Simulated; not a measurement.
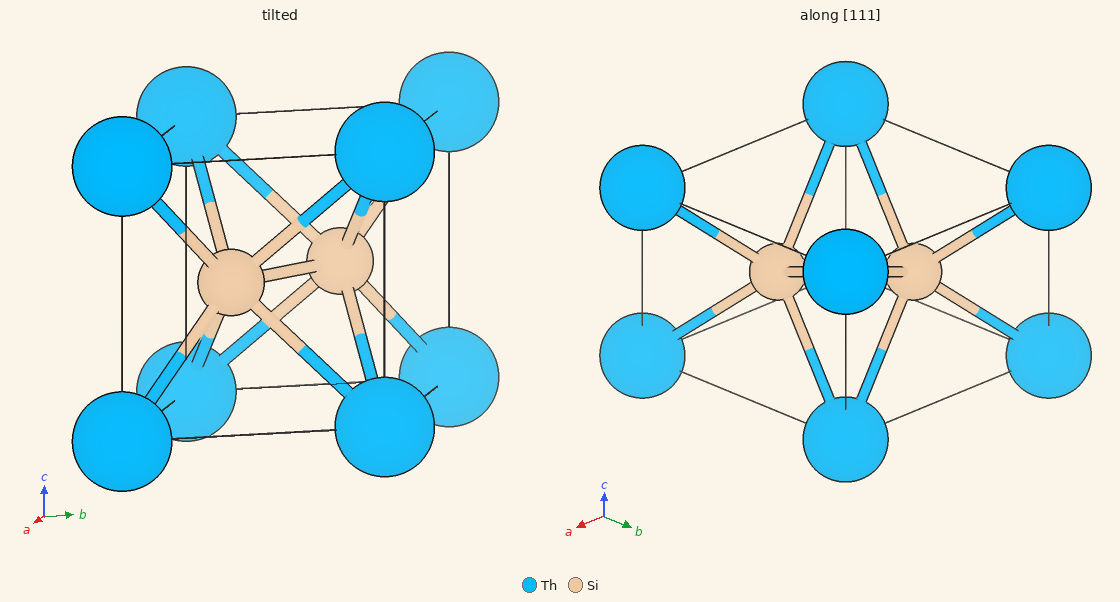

The crystal in a ball-and-stick representation, seen slightly off an axis and along [111]. One conventional unit cell is framed, with atoms on its boundary repeated.

Explain the picture.

- It has the composition ThSi2.
- Space group: P6/mmm (No. 191). Lattice: primitive hexagonal.
- This arrangement goes by the name AlB₂ type.
- The cell has 3 atoms, namely 1 Th, 2 Si.
- About every Th there are twelve Si. Si is linked to six Th and three Si.
- The bonds build a three-dimensional framework.

The initial geometry was a structure listed in the Materials Project. Earlier steps of the study may have refined or changed the cell and positions. It went into a calculation with the program.

At this level of theory the cell isn't at rest (stretched, at -5 GPa), so its distances can differ from those at equilibrium, the more so the softer the solid.

Timing: a run of the calculation behind this (3 atoms in its input) took 22 s of wall time on one thread (processor not recorded). The program was a development build.
